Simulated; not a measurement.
# Re2S: one candidate structure, part 2 of 3

Where does Re2S go from the start given, tetragonal zirconia type (P4_2/nmc, No. 137)?

DFT PBE, scalar-relativistic, plane waves, PAW. The steps go on from the part before.

## 3. Coarse relaxation (candidate A)

Contents of input.yaml:

```yaml
crystal:
  lattice:
    - [4.1953286194, 0.0, 0.0]
    - [0.0, 4.1953286194, 0.0]
    - [0.0, 0.0, 6.039658592]
  atoms:
    - { symbol: Re, position: [0.0, 0.5, 0.203] }
    - { symbol: Re, position: [0.0, 0.5, 0.703] }
    - { symbol: Re, position: [0.5, 0.0, 0.297] }
    - { symbol: Re, position: [0.5, 0.0, 0.797] }
    - { symbol: S, position: [0.0, 0.0, 0.0] }
    - { symbol: S, position: [0.5, 0.5, 0.5] }
basis:
  ecutwfc: 420
kpoints:
  mp_grid: { grid: [4, 4, 4] }
hamiltonian:
  xc: pbe
scf:
  occupations: { method: gaussian, width: 0.1 }
  lower_state_search: "off"
output:
  forces: true
  stress: true
  eigenvalues: true
relax:
  adjacent_minimum: "off"
  f_tol: 0.04
  max_steps: 70
  cell: { stress_tol: 0.4 }
```

The run is started by

```sh
$ dft run input.yaml --threads 1 --pin off --max-ram 2560MiB --backend cpu --events-out ev --progress --plain --runs-dir out
```

The log of the run:

```text
Warning: RAYON_NUM_THREADS=1 ignored (pool sized by the plan → 1); use --threads N
Engine: dft, x86_64-unknown-linux-gnu
Pseudopotentials: kind: paw
Pseudopotential: Re, paw, valence charge 15, recommended cutoff 420 eV (normal), Re.paw
Pseudopotential: S, paw, valence charge 6, recommended cutoff 420 eV (normal), S.paw
Functional definition: PBE
  parameter kappa = 0.804
  parameter beta = 0.06672455060314922
  exchange = pbe_x(kappa = kappa, mu = beta*pi^2/3)
  correlation = pbe_c(beta = beta)
Crystal: 6 atoms, lattice volume = 106.303 Å³
Basis set: ecut = 420 eV, 2073 PW (Γ), exchange–correlation on 60×60×90 points (8 copies of the dense FFT grid, shifted against one another)
Bands: 44, of which v1, the nominal top of the filled ones, is band 36 counted from 1 (35 counted from 0)
Symmetry: 16 space group operations
Space group: P42/nmc (ITA 137), of the structure as read, at distance tolerance 4.7e-5 Å
k-points: 18 of 64
Non-local potential: Re, projectors of the file, l = 0: 3, l = 1: 2, l = 2: 2, l = 3: 1
Non-local potential: S, projectors of the file, l = 0: 2, l = 1: 2, l = 2: 2
PAW form: soft (Blöchl's): semilocal exchange-correlation on the pseudo side does not see the compensation charge
PAW one-centre angular grid: Re, 590 points (default); XC on 64 Gauss nodes
PAW one-centre angular grid: S, 110 points (default); XC on 64 Gauss nodes
Initial density: superposition of atomic densities (neutral atoms: chi_scale 0, normalization atom), corrected by the library's trained network
Initial wavefunctions: pseudopotential atomic-orbital guess
Functional: x = pbe(κ = 0.804, μ = 0.2195149727645171), c = pbe(β = 0.06672455060314922)
SCF iter   1: F=—  HF=-45270.231497 eV  |F-HF|=—  |Δ(HF+E_count)|=         —  Δρ=6.71e-3  dr2=1.83e-2  ethr=1.77e-3  ⟨swp⟩=5.1  Hψ=2786  notcnv=0
preconditioner: auto → Kerker (q_TF=auto, 2.557 Å⁻¹)  [metal: Δε(μ)=0.030 eV  Ē_g=6.018 eV  σ=0.100 eV  W_gap=0.17  n_scr=28 (ndim 8)  ℏωp=22.8 eV  f_vac=0.000  D(μ)=8.25/eV (n_scr^D=98)]
SCF iter   2: F=—  HF=-45270.234424 eV  |F-HF|=—  |Δ(HF+E_count)|=   2.93e-3  Δρ=3.77e-3  dr2=6.25e-3  ethr=2.54e-5  ⟨swp⟩=2.4  Hψ=1183  notcnv=0
SCF iter   3: F=—  HF=-45270.236663 eV  |F-HF|=—  |Δ(HF+E_count)|=   2.24e-3  Δρ=5.11e-4  dr2=4.07e-4  ethr=8.67e-6  ⟨swp⟩=2.6  Hψ=1238  notcnv=0
SCF iter   4: F=—  HF=-45270.236662 eV  |F-HF|=—  |Δ(HF+E_count)|=   1.05e-6  Δρ=1.88e-4  dr2=6.13e-5  ethr=5.65e-7  ⟨swp⟩=2.3  Hψ=1033  notcnv=0
SCF iter   5: F=—  HF=-45270.236891 eV  |F-HF|=—  |Δ(HF+E_count)|=   2.30e-4  Δρ=6.34e-5  dr2=5.39e-6  ethr=8.51e-8  ⟨swp⟩=2.1  Hψ=954  notcnv=0
SCF iter   6: F=—  HF=-45270.236892 eV  |F-HF|=—  |Δ(HF+E_count)|=   1.09e-6  Δρ=1.10e-5  dr2=1.14e-7  ethr=7.48e-9  ⟨swp⟩=2.0  Hψ=1047  notcnv=0
SCF iter   7: F=-45270.236892 eV  HF=-45270.236892 eV  |F-HF|=3.78e-10  |Δ(HF+E_count)|=   4.88e-8  Δρ=1.77e-6  dr2=3.15e-9  ethr=1.39e-10  ⟨swp⟩=7.2  Hψ=2876  notcnv=0
SCF 1 converged in 7 iterations: F = -45270.236892 eV  dr2 = 3.15e-9
relax step   1: F+E_penalty+E_count = -45270.23689246 eV  Δ(F+E_penalty+E_count) = +0.000e0 eV  max|allowed force component| = 1.272e0 eV/Å  Δτ_max = 0.0000 Å  P = -27.689 GPa  Ω = 106.303 Å³  (7 SCF iters, dr2 threshold 1.00e-7 eV, accepted)
Crystal: 6 atoms, lattice volume = 93.116 Å³
Basis set: ecut = 420 eV, 1843 PW (Γ), exchange–correlation on 60×60×90 points (8 copies of the dense FFT grid, shifted against one another)
Initial density: handed on by an earlier stage of this run
Initial wavefunctions: those handed on with the density
iter 1 solved again at ethr=8.49e-5 eV; its pass at ethr=3.10e-3 eV (dr2=6.11e-2 eV) is discarded
SCF iter   1: F=—  HF=-45271.978591 eV  |F-HF|=—  |Δ(HF+E_count)|=         —  Δρ=8.96e-3  dr2=6.19e-2  ethr=8.49e-5  ⟨swp⟩=1.1  Hψ=4070  notcnv=0
preconditioner: auto → Kerker (q_TF=auto, 2.614 Å⁻¹)  [metal: Δε(μ)=0.074 eV  Ē_g=6.958 eV  σ=0.100 eV  W_gap=0.40  n_scr=28 (ndim 8)  ℏωp=24.3 eV  f_vac=0.000  D(μ)=4.55/eV (n_scr^D=36)]
SCF iter   2: F=—  HF=-45271.967605 eV  |F-HF|=—  |Δ(HF+E_count)|=   1.10e-2  Δρ=5.25e-3  dr2=2.28e-2  ethr=8.49e-5  ⟨swp⟩=1.0  Hψ=792  notcnv=0
SCF iter   3: F=—  HF=-45271.961220 eV  |F-HF|=—  |Δ(HF+E_count)|=   6.39e-3  Δρ=8.30e-4  dr2=1.05e-3  ethr=3.17e-5  ⟨swp⟩=2.0  Hψ=1090  notcnv=0
SCF iter   4: F=—  HF=-45271.960979 eV  |F-HF|=—  |Δ(HF+E_count)|=   2.41e-4  Δρ=2.71e-4  dr2=9.61e-5  ethr=1.45e-6  ⟨swp⟩=2.0  Hψ=1076  notcnv=0
SCF iter   5: F=—  HF=-45271.961061 eV  |F-HF|=—  |Δ(HF+E_count)|=   8.26e-5  Δρ=6.47e-5  dr2=4.37e-6  ethr=1.33e-7  ⟨swp⟩=2.0  Hψ=1004  notcnv=0
SCF iter   6: F=-45271.961063 eV  HF=-45271.961063 eV  |F-HF|=9.11e-8  |Δ(HF+E_count)|=   1.39e-6  Δρ=1.35e-5  dr2=1.14e-7  ethr=8.33e-10  ⟨swp⟩=6.2  Hψ=3075  notcnv=0
the search or the solves at the SCF's close seem to have found levels that the self-consistency loop had missed (the run counts 1). By its estimate they hold under 1e-12 electrons; where the run keeps them, the occupations were computed again with them
SCF 2 converged in 6 iterations: F = -45271.961063 eV  dr2 = 1.14e-7
relax step   2: F+E_penalty+E_count = -45271.96106279 eV  Δ(F+E_penalty+E_count) = -1.724e0 eV  max|allowed force component| = 9.787e-1 eV/Å  Δτ_max = 0.0419 Å  P = -6.143 GPa  Ω = 93.116 Å³  energy of the carried Pulay correction = +6.989e-3 eV  (6 SCF iters, dr2 threshold 6.00e-7 eV, accepted)
Crystal: 6 atoms, lattice volume = 89.917 Å³
Basis set: ecut = 420 eV, 1763 PW (Γ), exchange–correlation on 60×60×90 points (8 copies of the dense FFT grid, shifted against one another)
iter 1 solved again at ethr=1.20e-4 eV; its pass at ethr=3.10e-3 eV (dr2=8.61e-2 eV) is discarded
SCF iter   1: F=—  HF=-45272.291676 eV  |F-HF|=—  |Δ(HF+E_count)|=         —  Δρ=1.26e-2  dr2=8.91e-2  ethr=1.20e-4  ⟨swp⟩=1.3  Hψ=3623  notcnv=0
preconditioner: auto → Kerker (q_TF=auto, 2.629 Å⁻¹)  [metal: Δε(μ)=0.011 eV  Ē_g=7.290 eV  σ=0.100 eV  W_gap=0.06  n_scr=28 (ndim 8)  ℏωp=24.8 eV  f_vac=0.000  D(μ)=4.50/eV (n_scr^D=36)]
SCF iter   2: F=—  HF=-45272.274449 eV  |F-HF|=—  |Δ(HF+E_count)|=   1.72e-2  Δρ=6.92e-3  dr2=2.61e-2  ethr=1.20e-4  ⟨swp⟩=1.2  Hψ=797  notcnv=0
SCF iter   3: F=—  HF=-45272.267742 eV  |F-HF|=—  |Δ(HF+E_count)|=   6.71e-3  Δρ=7.96e-4  dr2=4.68e-4  ethr=3.62e-5  ⟨swp⟩=2.0  Hψ=1124  notcnv=0
SCF iter   4: F=—  HF=-45272.267773 eV  |F-HF|=—  |Δ(HF+E_count)|=   3.04e-5  Δρ=1.87e-4  dr2=2.71e-5  ethr=6.50e-7  ⟨swp⟩=2.0  Hψ=1148  notcnv=0
SCF iter   5: F=—  HF=-45272.267772 eV  |F-HF|=—  |Δ(HF+E_count)|=   1.06e-6  Δρ=4.16e-5  dr2=2.18e-6  ethr=3.77e-8  ⟨swp⟩=2.6  Hψ=1272  notcnv=0
SCF iter   6: F=-45272.267771 eV  HF=-45272.267771 eV  |F-HF|=3.06e-9  |Δ(HF+E_count)|=   8.95e-8  Δρ=1.07e-5  dr2=1.21e-7  ethr=8.33e-10  ⟨swp⟩=5.4  Hψ=2944  notcnv=0
SCF 3 converged in 6 iterations: F = -45272.267771 eV  dr2 = 1.21e-7
relax step   3: F+E_penalty+E_count = -45272.26777148 eV  Δ(F+E_penalty+E_count) = -3.067e-1 eV  max|allowed force component| = 1.690e-1 eV/Å  Δτ_max = 0.1104 Å  P = +5.314 GPa  Ω = 89.917 Å³  energy of the carried Pulay correction = +8.826e-3 eV  (6 SCF iters, dr2 threshold 6.00e-7 eV, accepted)
[... 12 lines left out ...]
relax step   4: F+E_penalty+E_count = -45272.36602932 eV  Δ(F+E_penalty+E_count) = -9.826e-2 eV  max|allowed force component| = 9.843e-2 eV/Å  Δτ_max = 0.0253 Å  P = +3.305 GPa  Ω = 91.001 Å³  energy of the carried Pulay correction = +8.197e-3 eV  (6 SCF iters, dr2 threshold 6.00e-7 eV, accepted)
[... 11 lines left out ...]
relax step   5: F+E_penalty+E_count = -45272.38515759 eV  Δ(F+E_penalty+E_count) = -1.913e-2 eV  max|allowed force component| = 1.486e-1 eV/Å  Δτ_max = 0.0060 Å  P = +0.044 GPa  Ω = 92.282 Å³  energy of the carried Pulay correction = +7.462e-3 eV  (6 SCF iters, dr2 threshold 6.00e-7 eV, accepted)
[... 13 lines left out ...]
relax step   6: F+E_penalty+E_count = -45272.38914345 eV  Δ(F+E_penalty+E_count) = -3.986e-3 eV  max|allowed force component| = 5.950e-2 eV/Å  Δτ_max = 0.0112 Å  P = -0.024 GPa  Ω = 92.361 Å³  energy of the carried Pulay correction = +7.417e-3 eV  (6 SCF iters, dr2 threshold 6.00e-7 eV, accepted)
[... 12 lines left out ...]
relax step   7: F+E_penalty+E_count = -45272.38963394 eV  Δ(F+E_penalty+E_count) = -4.905e-4 eV  max|allowed force component| = 9.587e-3 eV/Å  Δτ_max = 0.0038 Å  P = -0.026 GPa  Ω = 92.327 Å³  energy of the carried Pulay correction = +7.436e-3 eV  (6 SCF iters, dr2 threshold 2.21e-7 eV, accepted)
Basis set: ecut = 420 eV, 1803 PW (Γ), exchange–correlation on 54×54×80 points (8 copies of the dense FFT grid, shifted against one another)
Initial wavefunctions: pseudopotential atomic-orbital guess (no wavefunctions were taken with the density)
iter 1 solved again at ethr=2.00e-7 eV; its pass at ethr=3.10e-3 eV (dr2=1.44e-4 eV) is discarded
SCF iter   1: F=—  HF=-45272.382553 eV  |F-HF|=—  |Δ(HF+E_count)|=         —  Δρ=4.39e-4  dr2=2.37e-5  ethr=2.00e-7  ⟨swp⟩=3.0  Hψ=4756  notcnv=0
preconditioner: auto → Kerker (q_TF=auto, 2.618 Å⁻¹)  [metal: Δε(μ)=0.083 eV  Ē_g=7.115 eV  σ=0.100 eV  W_gap=0.44  n_scr=28 (ndim 8)  ℏωp=24.4 eV  f_vac=0.000  D(μ)=3.95/eV (n_scr^D=36)]
SCF iter   2: F=—  HF=-45272.382696 eV  |F-HF|=—  |Δ(HF+E_count)|=   1.44e-4  Δρ=2.27e-4  dr2=6.05e-6  ethr=3.29e-8  ⟨swp⟩=1.6  Hψ=1062  notcnv=0
SCF iter   3: F=—  HF=-45272.382694 eV  |F-HF|=—  |Δ(HF+E_count)|=   1.97e-6  Δρ=1.04e-5  dr2=2.68e-8  ethr=8.40e-9  ⟨swp⟩=2.8  Hψ=1382  notcnv=0
iter 4 did not close the SCF: its close was put off for the readings that it lacked (scf_convergence_deferred on its scf_iter line)
SCF iter   4: F=-45272.382694 eV  HF=-45272.382694 eV  |F-HF|=9.46e-11  |Δ(HF+E_count)|=   1.60e-8  Δρ=1.40e-6  dr2=8.66e-10  ethr=3.73e-11  ⟨swp⟩=2.4  Hψ=1071  notcnv=0
iter 5 did not close the SCF: its close was put off for the readings that it lacked (scf_convergence_deferred on its scf_iter line)
SCF iter   5: F=-45272.382694 eV  HF=-45272.382694 eV  |F-HF|=2.91e-11  |Δ(HF+E_count)|=  2.18e-11  Δρ=2.06e-7  dr2=3.96e-11  ethr=1.20e-12  ⟨swp⟩=2.5  Hψ=1360  notcnv=0
SCF iter   6: F=-45272.382694 eV  HF=-45272.382694 eV  |F-HF|=1.46e-11  |Δ(HF+E_count)|=  3.64e-11  Δρ=4.02e-8  dr2=1.46e-12  ethr=1.00e-12  ⟨swp⟩=2.0  Hψ=1912  notcnv=0
SCF 8 converged in 6 iterations: F = -45272.382694 eV  dr2 = 1.46e-12
relax step   8: F+E_penalty+E_count = -45272.38269435 eV  Δ(F+E_penalty+E_count) = +6.940e-3 eV  max|allowed force component| = 9.652e-3 eV/Å  Δτ_max = 0.0000 Å  P = -0.043 GPa  Ω = 92.327 Å³  stress off target by 5.41e-2 GPa  SCF on the basis re-selected at this cell (its energy is not comparable with the rows above)  (6 SCF iters)
basis re-selected at this cell: Δ(F+E_penalty+E_count) = +6.940e-3 eV, ΔP = -0.018 GPa vs the last step (what re-selecting the basis moved, of the pressure what is left beyond the Pulay correction that the steps carried, after the strain that the cell walked since its last selection, with what the two solves' SCF thresholds leave and, on support functions, any second-order correction that the steps lacked; it is no measure of the basis error at this ecutwfc). The dense FFT grid was sized anew with the basis: this SCF ran on 27×27×40 points, the steps before it on 30×30×45, so part of this shift can come from that change (see relax.cell in the input reference). This SCF's stress stands 5.41e-2 GPa from its target on what of the cell is left free (relax.cell.stress_tol is 4.00e-1 GPa) and its largest allowed force component is 9.65e-3 eV/Å (relax.f_tol is 4.00e-2 eV/Å): within both
SCF converged after 6 iterations
Free energy (F): -45272.382694 eV
Harris-Foulkes:  -45272.382694 eV  (|F-HF|=1.46e-11)
Internal energy: -45272.362930 eV  (E = F + TS)
E sigma→0 (E₀):  -45272.372812 eV
Entropy (-TS):   -0.019765 eV (-3.294 meV/atom)
Fermi energy:    18.964852 eV
--- Per-component energies (eV) ---
  E_band       = -482.643898
  E_kinetic    = 2391.114595
  E_local      = -4168.893484  (includes V_loc(G=0)·N_el)
  E_nonlocal   = 258.281116
  E_hartree    = 1506.690392
  E_xc         = -1809.450642
  E_vxc        = -1391.477506  (∫ρ·V_xc dr)
  E_paw        = -35839.281152  (= ΣΔE_a)
  E_vpaw       = -585.049124  (= ΣTr[D̂ρ^β])
  E_aug_tail   = -0.000300  (compensation charges beyond the density's cutoff)
  E_ewald      = -7610.823457
  E_smearing   = -0.019765  (= −TS)
  E_closure    = 0.000000  (closes the sum)
  Σ components = -45272.382694   (vs F -45272.382694, Δ=0.00e0)
--- Forces (eV/Å), atoms counted from 1 ---
  atom   1  Re     0.00000000     0.00000000    -0.00965195
  atom   2  Re     0.00000000     0.00000000    -0.00965195
  atom   3  Re     0.00000000     0.00000000     0.00965195
  atom   4  Re     0.00000000     0.00000000     0.00965195
  atom   5  S      0.00000000     0.00000000     0.00000000
  atom   6  S      0.00000000     0.00000000     0.00000000
  max |Σ_I F_I| component: 4.16e-17 eV/Å
--- Stress (GPa, compression-positive) ---
       -0.054096       0.000000       0.000000
        0.000000      -0.054096       0.000000
        0.000000       0.000000      -0.022278
  P = ⅓ Tr σ = -0.0435 GPa (-0.435 kbar)
--- Band table (eV; the first three rows and the last of 18) ---
  k-point 0: bands = ["-60.9873", "-60.9677", "-60.9522", "-60.9391", "-23.1596", "-23.1596", "-23.1414", "-23.0859", "-22.9652", "-22.9652", "-22.8869", "-22.8869", "-22.7855", "-22.7453", "-22.7044", "-22.7044", "2.3337", "3.2490", "10.0647", "11.0356", "11.5091", "11.5091", "12.6906", "12.6906", "14.5410", "14.8285", "14.9091", "15.1242", "16.0552", "16.4440", "17.8432", "17.8432", "18.8431", "19.1238", "19.1238", "19.3044", "19.3044", "19.4017", "21.4472", "21.4696", "22.5187", "22.5299", "22.5564", "22.5564"]
  k-point 1: bands = ["-60.9844", "-60.9706", "-60.9503", "-60.9410", "-23.1563", "-23.1563", "-23.0900", "-23.0374", "-22.9718", "-22.9718", "-22.8841", "-22.8841", "-22.8383", "-22.7967", "-22.7041", "-22.7041", "2.4689", "3.1169", "10.1094", "10.7756", "11.6788", "11.6788", "12.5331", "12.5331", "14.8355", "14.9954", "15.1911", "15.7935", "16.0869", "16.4977", "17.6282", "17.6282", "18.4941", "18.5272", "18.5272", "19.6711", "19.8336", "20.1560", "20.1560", "21.2304", "21.3748", "21.7933", "22.7255", "22.7255"]
  k-point 2: bands = ["-60.9776", "-60.9776", "-60.9456", "-60.9456", "-23.1527", "-23.1527", "-22.9783", "-22.9783", "-22.9650", "-22.9650", "-22.9185", "-22.9185", "-22.8816", "-22.8816", "-22.7038", "-22.7038", "2.7943", "2.7943", "10.3443", "10.3443", "12.0299", "12.0299", "12.1891", "12.1891", "15.3900", "15.3900", "15.4623", "15.4623", "17.2443", "17.2443", "17.6915", "17.6915", "17.7031", "17.7031", "17.9279", "17.9279", "20.6233", "20.6233", "20.6995", "20.6995", "20.9672", "20.9672", "22.5002", "22.5002"]
  k-point 17: bands = ["-60.9612", "-60.9612", "-60.9612", "-60.9612", "-23.1697", "-23.1697", "-23.1167", "-23.1167", "-22.9381", "-22.9381", "-22.9381", "-22.9381", "-22.7548", "-22.7548", "-22.7385", "-22.7385", "3.7851", "3.7851", "10.8843", "10.8843", "10.8843", "10.8843", "13.1993", "13.1993", "15.4203", "15.4203", "16.0644", "16.0644", "16.0644", "16.0644", "16.9023", "16.9023", "17.9989", "17.9989", "17.9989", "17.9989", "18.0467", "18.0467", "20.0861", "20.0861", "21.1301", "21.1301", "21.1301", "21.1301"]
--- Relaxed structure (7 steps of the walk, 7 accepted, 1 SCFs on fresh bases) ---
  F+E_penalty+E_count = -45272.38269435 eV   max|allowed force component| = 9.652e-3 eV/Å   (the final SCF, on the basis selected at the relaxed cell)
  cell:  # Å, volume = 92.3271 Å³
    - [3.962940377522235, -1.4924498167750525e-34, 0.0]
    - [-1.4924498167750525e-34, 3.962940377522235, 0.0]
    - [0.0, 0.0, 5.878875857768433]
  atoms:
    - { symbol: Re, position: [-4.2439633973181576e-35, 0.5, 0.17337653834290329] }
    - { symbol: Re, position: [1.2074374736031936e-35, 0.5, 0.6733765383429032] }
    - { symbol: Re, position: [0.5, -1.5242403750931416e-36, 0.32662346165709666] }
    - { symbol: Re, position: [0.5, -2.779497154581613e-36, 0.8266234616570967] }
    - { symbol: S, position: [1.0639795559473689e-35, -1.524240375093141e-36, -3.829628114574961e-19] }
    - { symbol: S, position: [0.5, 0.5, 0.49999999999999994] }
```

It took 42 s on 1 thread of Intel Xeon Platinum 8488C (Sapphire Rapids), shared host; peak memory 0.44 GiB.

The steps of the relaxation:

| step | energy from step 1 (eV/cell) | largest force component (eV/Å) | pressure (GPa) | volume (Å³) |
| --- | --- | --- | --- | --- |
| 1 | 0.0000 | 1.2722 | -27.69 | 106.30 |
| 2 | -1.7242 | 0.9787 | -6.14 | 93.12 |
| 3 | -2.0309 | 0.1690 | 5.31 | 89.92 |
| 4 | -2.1291 | 0.0984 | 3.30 | 91.00 |
| 5 | -2.1483 | 0.1486 | 0.04 | 92.28 |
| 6 | -2.1523 | 0.0595 | -0.02 | 92.36 |
| 7 | -2.1527 | 0.0096 | -0.03 | 92.33 |
| 8 | -2.1458 | 0.0097 | -0.04 | 92.33 |

Step 1 is the start. Step 8 repeats the geometry before it on a plane-wave basis chosen anew for that cell, so its energy need not be comparable with the rows above.

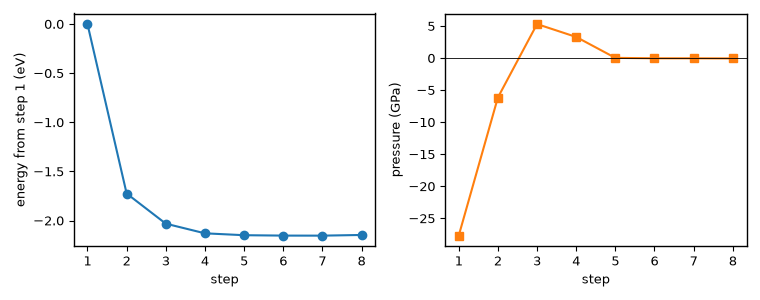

Energy and pressure along the relaxation.

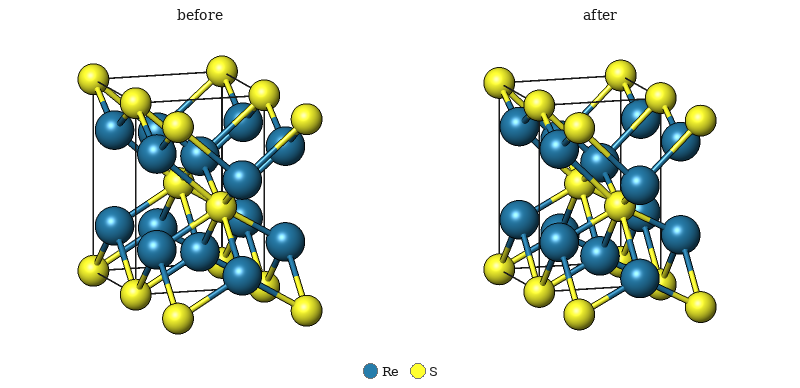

Before and after, at one scale.

|  | before | after | change |
| --- | --- | --- | --- |
| a (Å) | 4.195 | 3.963 | -5.5 % |
| b (Å) | 4.195 | 3.963 | -5.5 % |
| c (Å) | 6.040 | 5.879 | -2.7 % |
| volume (Å³/atom) | 17.72 | 15.39 | -13.1 % |
| shortest distance (Å) | 2.430 | 2.228 | -8.3 % |
| space group (0.01 Å) | P4_2/nmc | P4_2/nmc | same |

The run keeps the 16 symmetry operations of the start, so it could not have lowered the symmetry.

[end of part 2 of 3]
